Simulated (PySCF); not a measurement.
## Spin–spin coupling calculation of C2H6O2Si

The run: spin–spin coupling calculation of C2H6O2Si, SMILES C=C[SiH](O)O. Method and program: B3LYP/6-31G* indirect spin-spin coupling, non-relativistic, gas phase (PySCF 2.14.0).

The geometry comes from this level: PBE0-D3(BJ)/def2-SVP.

Figures and captions count atoms from 1; the log counts them from 0 in places.

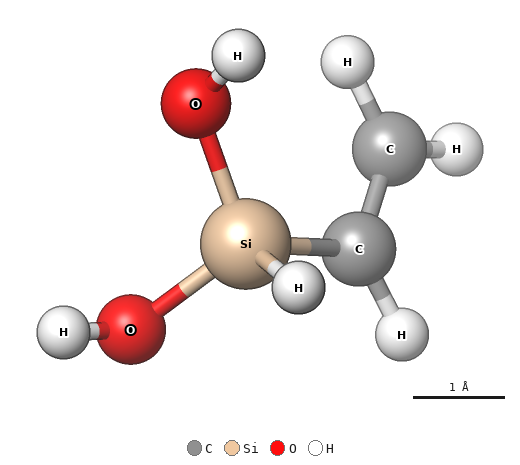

*The input geometry (ball-and-stick view, seen at a tilt).*

The input:
```
{"job": {"kind": "j", "xc": "B3LYP", "basis": "6-31G*"}, "charge": 0, "multiplicity": 1}
C      1.370890     0.896753    -0.180227
C      0.839113    -0.330247    -0.134425
Si    -0.989750    -0.571198     0.050670
O     -1.766126     0.900824     0.152031
O     -1.523487    -1.354494    -1.306605
H      0.737340     1.789648    -0.130805
H      2.448736     1.066865    -0.281098
H      1.506652    -1.199442    -0.197231
H     -1.310671    -1.361435     1.282838
H     -1.901806     1.251937     1.036047
H     -2.470339    -1.512919    -1.361535
```

The first line tells a small driver script what to run in PySCF; the rest is the geometry in Å.

Machine: 1 CPU thread, shared host.

Run as:
```bash
OMP_NUM_THREADS=1 python <driver script> task.json out
```

The program's output:
```
coarse grid: 9688 points
cycle   1  E = -519.6581466636  dE =  5.413e-01  |g| = 1.041e+00  |ddm| = 2.977e+00
cycle   2  E = -519.3257001632  dE =  3.324e-01  |g| = 1.662e+00  |ddm| = 2.109e+00
cycle   3  E = -519.8656502596  dE = -5.400e-01  |g| = 1.098e-01  |ddm| = 1.451e+00
cycle   4  E = -519.8680898121  dE = -2.440e-03  |g| = 4.971e-02  |ddm| = 1.495e-01
cycle   5  E = -519.8687304187  dE = -6.406e-04  |g| = 1.230e-02  |ddm| = 5.388e-02
cycle   6  E = -519.8687620288  dE = -3.161e-05  |g| = 5.443e-03  |ddm| = 1.305e-02
cycle   7  E = -519.8687701717  dE = -8.143e-06  |g| = 6.826e-04  |ddm| = 5.199e-03
final grid: 88992 points
cycle   8  E = -519.8132338655  dE = -1.269e-05  |g| = 4.101e-03  |ddm| = 1.260e-02
cycle   9  E = -519.8132319322  dE =  1.933e-06  |g| = 4.964e-03  |ddm| = 8.707e-03
cycle  10  E = -519.8132384753  dE = -6.543e-06  |g| = 7.696e-04  |ddm| = 4.734e-03
cycle  11  E = -519.8132386305  dE = -1.551e-07  |g| = 1.595e-04  |ddm| = 7.834e-04
cycle  12  E = -519.8132386367  dE = -6.212e-09  |g| = 3.532e-05  |ddm| = 1.521e-04
cycle  13  E = -519.8132386369  dE = -2.595e-10  |g| = 1.570e-05  |ddm| = 4.218e-05
```

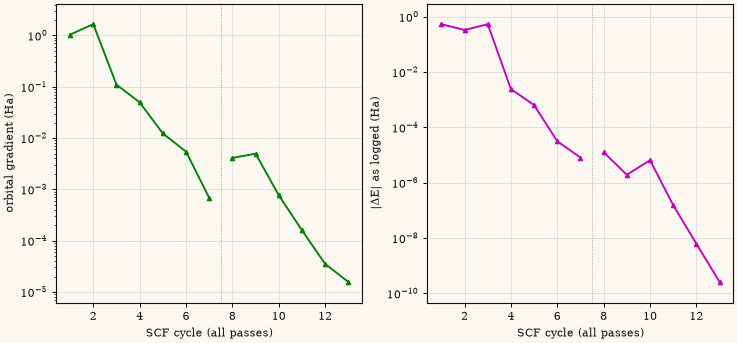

*Convergence of the self-consistent field: orbital gradient and size of the energy change against the SCF cycle. The dotted line marks the change from a coarse to the final integration grid.*

The first 7 cycles use a coarse grid, the final grid takes over at cycle 8, and the field converges after 13 cycles in all.

```
converged SCF energy = -519.8132386369

Indirect spin-spin couplings (Hz)
  i      j    bonds     total        FC       PSO       DSO        SD
  0 C    1 C    1     76.117    84.661    -8.687     0.143         -
  0 C    2 Si   2      0.230     0.623    -0.272     0.010    -0.131
  0 C    3 O    3     -0.381    -0.463     0.087    -0.004         -
  0 C    4 O    3     -2.214    -2.209    -0.038     0.034         -
  0 C    5 H    1    170.030   169.410    -0.059     0.679         -
  0 C    6 H    1    164.258   163.660    -0.006     0.604         -
  0 C    7 H    2     -7.787    -5.916    -1.396    -0.475         -
  0 C    8 H    3      2.203     2.408     0.129    -0.334         -
  0 C    9 H    4     -0.188    -0.055    -0.008    -0.125         -
  0 C   10 H    4      0.815     1.036     0.245    -0.466         -
  1 C    2 Si   1    -96.608   -97.128     1.507    -0.126    -0.860
  1 C    3 O    2     -3.052    -3.235     0.164     0.019         -
  1 C    4 O    2     -8.333    -8.475     0.138     0.005         -
  1 C    5 H    2     -1.478     0.288    -1.359    -0.407         -
  1 C    6 H    2     -5.236    -3.481    -1.262    -0.493         -
  1 C    7 H    1    155.348   154.317     0.142     0.890         -
  1 C    8 H    2     17.288    17.557    -0.114    -0.155         -
  1 C    9 H    3     -0.189     0.030     0.094    -0.313         -
  1 C   10 H    3      4.524     4.882     0.275    -0.634         -
  2 Si   3 O    1    -11.210    -6.264    -5.431     0.054     0.431
  2 Si   4 O    1    -13.159    -7.580    -5.989     0.053     0.358
  2 Si   5 H    3     -8.283    -8.320     0.046    -0.059     0.050
  2 Si   6 H    3    -15.235   -15.306    -0.225     0.268     0.028
  2 Si   7 H    2    -10.168   -10.251     0.053     0.102    -0.073
  2 Si   8 H    1   -190.959  -191.106     0.991    -0.463    -0.381
  2 Si   9 H    2     -1.529    -2.661     0.822     0.417    -0.107
  2 Si  10 H    2      2.450     1.112     0.975     0.429    -0.067
  3 O    6 H    4      0.207     0.110    -0.053     0.150         -
  3 O    7 H    3     -1.396    -1.660    -0.002     0.265         -
  3 O    8 H    2     -4.670    -5.085     0.245     0.170         -
  3 O    9 H    1    -79.852   -67.310   -11.986    -0.557         -
  3 O   10 H    3      0.775     0.752    -0.045     0.068         -
  4 O    5 H    4      0.640     0.541    -0.018     0.117         -
  4 O    6 H    4     -0.324    -0.406    -0.066     0.148         -
  4 O    7 H    3      0.310     0.290    -0.019     0.039         -
  4 O    8 H    2     -3.893    -4.306     0.222     0.191         -
  4 O    9 H    3     -0.737    -1.088    -0.055     0.406         -
  4 O   10 H    1    -79.403   -67.193   -11.660    -0.550         -
  5 H    6 H    2      1.853     3.053     1.917    -3.117         -
  5 H    7 H    3     18.665    20.364     1.321    -3.020         -
  5 H    8 H    4     -1.193    -0.341     0.337    -1.188         -
  5 H    9 H    5      0.269     0.023    -0.265     0.511         -
  5 H   10 H    5     -0.816    -0.079     0.699    -1.436         -
  6 H    7 H    3     13.937    14.593    -0.115    -0.541         -
  6 H    9 H    5     -0.520    -0.000     0.634    -1.154         -
  6 H   10 H    5     -0.228     0.507     0.862    -1.597         -
  7 H    8 H    3     -1.072    -0.712     0.148    -0.508         -
  7 H    9 H    4     -1.042    -0.085     0.888    -1.846         -
  7 H   10 H    4     -1.274    -0.353     1.166    -2.087         -
  8 H    9 H    3     -0.804    -0.545    -0.239    -0.020         -
  8 H   10 H    3     -1.432    -0.692     0.207    -0.947         -
  9 H   10 H    4     -1.335    -0.332     1.052    -2.055         -
```

Key numbers:

- outcome: converged
- total energy: −519.813239 hartree
- HOMO: −7.44 eV
- LUMO: −0.22 eV
- dipole moment: 1.88 D
- wall time: 12 s
- peak memory: 0.48 GiB

Hardware: one thread of Arm Neoverse N1. The machine was shared with other jobs.
